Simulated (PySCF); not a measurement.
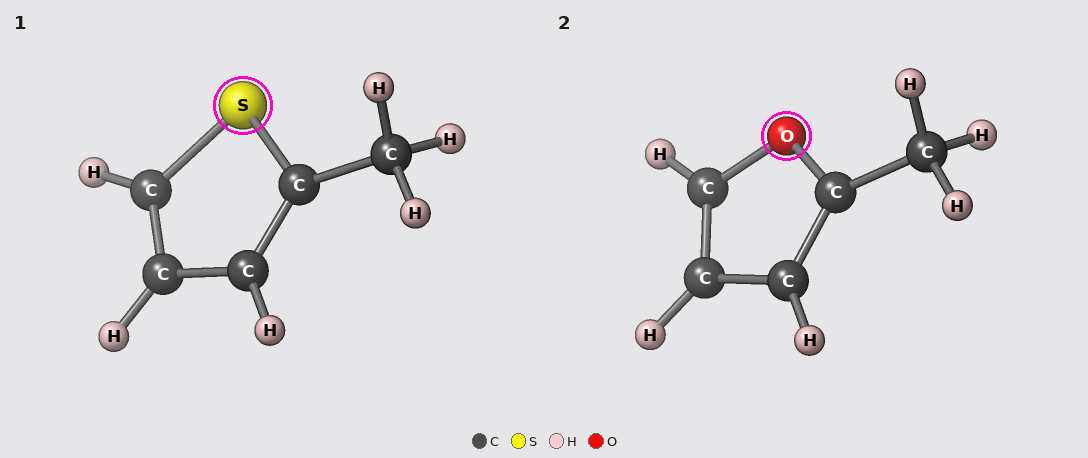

2 molecules with one skeleton, seen from the same side and at one scale; the atom that differs is circled. Charge 0, singlet. Computed geometries: GFN2-xTB optimisations, one conformation each. Properties computed with PySCF 2.14.0.

One atom differs, called X below: S in panel 1, O in panel 2. Their formulas are C5H6S (`Cc1cccs1`), C5H6O (`Cc1ccco1`).

**In which is the mean GIAO shielding of the 2 C atoms bonded to X larger (PBE0/pcSseg-1)?**

In panel 1 (X = S).

**In which is the mean length of X–C larger (GFN2-xTB)?**

In panel 1 (X = S).

Give the values. With GFN2-xTB: mean length of X–C (Å), angle C–X–C (°). With PBE0/pcSseg-1: dipole moment (D), HOMO energy (Kohn–Sham orbital) (eV), HOMO–LUMO gap (eV), Hirshfeld charge of X (e), mean GIAO shielding of the 2 C atoms bonded to X (ppm).

| quantity | 1 (S) | 2 (O) | 2 − 1 |
| --- | --- | --- | --- |
| mean length of X–C (Å) | 1.729 | 1.348 | −0.381 |
| angle C–X–C (°) | 91.3 | 107.4 | +16.1 |
| dipole moment (D) | 0.70 | 0.60 | −0.10 |
| HOMO energy (Kohn–Sham orbital) (eV) | −6.58 | −6.31 | +0.27 |
| HOMO–LUMO gap (eV) | 6.31 | 6.81 | +0.50 |
| Hirshfeld charge of X (e) | 0.09 | −0.07 | −0.16 |
| mean GIAO shielding of the 2 C atoms bonded to X (ppm) | 44.9 | 35.5 | −9.4 |

Run times: of two timed runs behind this (PBE0/pcSseg-1 NMR shielding; inputs of 12 atoms), the shorter took 8.9 s of wall time and the longer 11 s, on one thread of Intel Xeon at 2.3 GHz (where recorded). Some hosts were shared with other jobs.
